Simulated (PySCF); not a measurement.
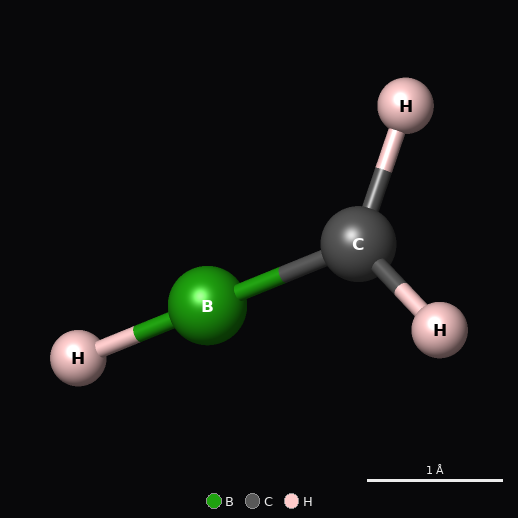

A ball-and-stick model of a molecule.

The computed structure is the end point of a PBE0-D4/def2-TZVP optimisation. No frequency run is at hand to confirm it as a minimum.

Describe the molecule.

Formula CH3B. The point group is C2v. All atoms lie on one plane. Coordination: 1 B linear; 1 C trigonal planar.

A run of the PBE0-D4/def2-TZVP relaxation behind this (5 atoms in its input) took 22 s (wall time) on 4 threads of Arm Neoverse V2. The host was shared, so the time is rough.
